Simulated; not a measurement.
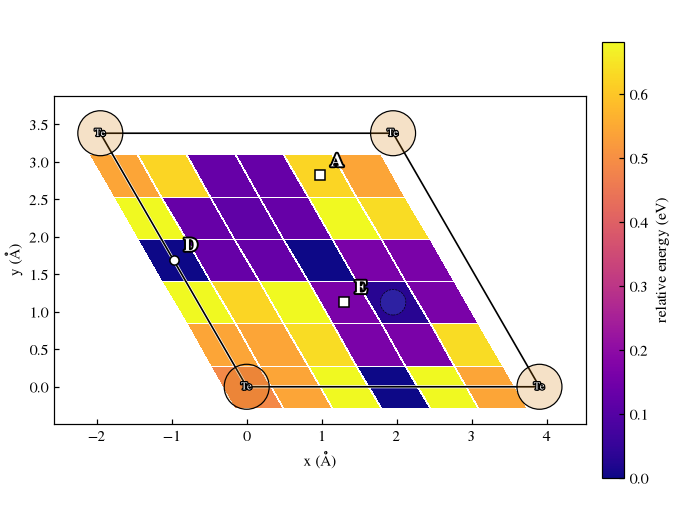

H on a two-dimensional sheet of HfTe₂ of the 1T type (3 atoms of substrate and one adsorbate in a 1 × 1 cell). H is moved over the surface cell; relaxed at each place: the height of the adsorbate's atoms; substrate rigid; the origin of the map has the adsorbate above Te2. Places are given modulo a cell vector. The map is drawn in real space over the plane of the surface. The scan uses a 6 × 6 grid; 10 points were computed and 26 follow by symmetry. All energies are given in eV relative to the lowest grid point. At some places the adsorbate sinks to or below the level of the top layer. The magnetic moment jumps between some neighbouring points. With one adsorbate in each 1 × 1 cell, its nearest image is 3.9 Å away, so neighbouring adsorbates interact. Method: DFT PBE+D3(BJ), scalar-relativistic, plane waves, PAW. Settings: cutoff 420 eV, k-mesh 9×9×1, gaussian smearing 0.1 eV, spin-polarised.

The picture shows one coloured cell a grid point, labelled circles for the atoms of the top layer and small ones for the second layer, the outline of one cell of the plane, lettered points.

Rank the lettered points by energy, lowest first.

Answer. D (0.00 eV), E (0.16 eV), A (0.63 eV).

PAW datasets: the set soft_1.

Cost: the run behind this (4 atoms in its input) took 7 min (wall time) on 2 threads of AMD EPYC 9R45 (Zen 5). Launch command: `dft run input.yaml --threads 2 --pin off --max-ram 6144MiB --backend cpu --events-out ev --progress --plain --runs-dir out`. The host was shared, so the time is rough. The program was a development build.
